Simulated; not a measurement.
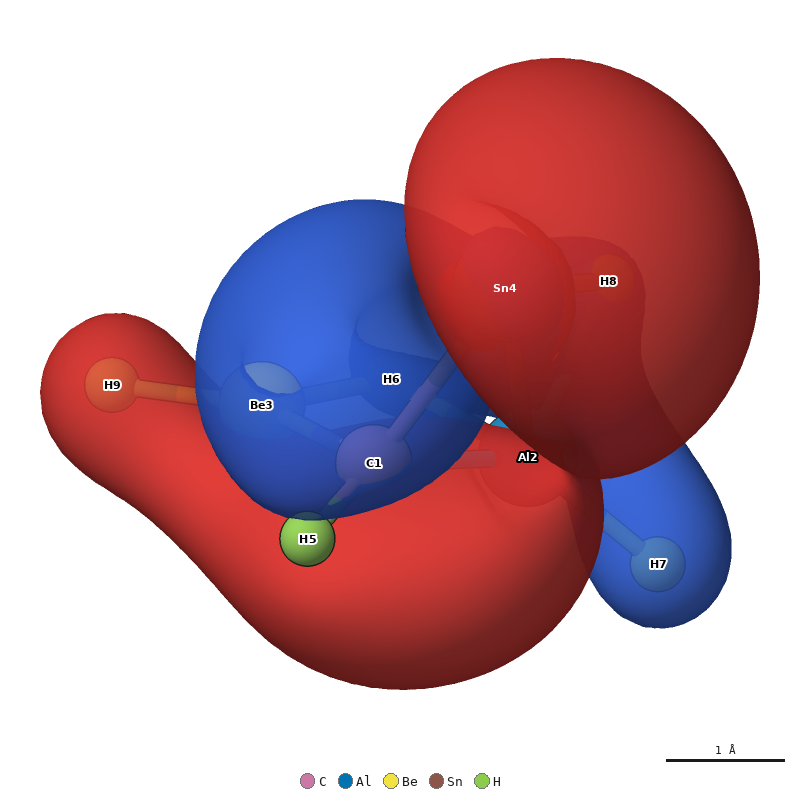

The picture shows: CH₅AlBeSn. One frontier orbital at ±0.06 Å⁻³ᐟ² (blue and red are the two phases), seen from one side.

Geometry: r2SCAN-D4/def2-SVP; core potentials replace the inner electrons of Sn.

Method: isolated molecule in a Gaussian basis; Kohn-Sham density functional theory, functional PBE0.

Input file:

```
crystal:
  periodic: [false, false, false]
  atoms:
    - {symbol: C, position_ang: [0.796459, -0.371868, -1.086578]}
    - {symbol: Al, position_ang: [-0.827640, 0.323155, -0.212764]}
    - {symbol: Be, position_ang: [0.653148, -1.361321, 0.362524]}
    - {symbol: Sn, position_ang: [1.660325, 1.533703, -0.863369]}
    - {symbol: H, position_ang: [1.193918, -0.940614, -1.938978]}
    - {symbol: H, position_ang: [-0.532356, -0.656110, 1.130075]}
    - {symbol: H, position_ang: [-2.333693, 0.647619, -0.560681]}
    - {symbol: H, position_ang: [0.053799, 1.766492, 0.303421]}
    - {symbol: H, position_ang: [1.146820, -2.475476, 0.942090]}
basis:
  gaussian: {orbitals: def2-TZVPD}
hamiltonian: {xc: pbe0}
output: {forces: true, orbitals: {seedname: orbitals}}
```

Run with:

```sh
dft run input.yaml --threads 1 --pin off --max-ram 2610MiB --events-out events.jsonl --progress --plain --runs-dir runs
```

**Which orbital is it: HOMO or LUMO?**

The HOMO, at −7.05 eV. It lies mainly on Sn4 (about 35 %), C1 (about 35 %), Al2 (about 10 %) and Be3 (about 10 %).

The run behind this (9 atoms in its input) took 28 s of wall time on one thread of Intel Xeon at 2.5 GHz (Skylake/Cascade Lake). The host was shared, so the time is rough. The program was a development build.
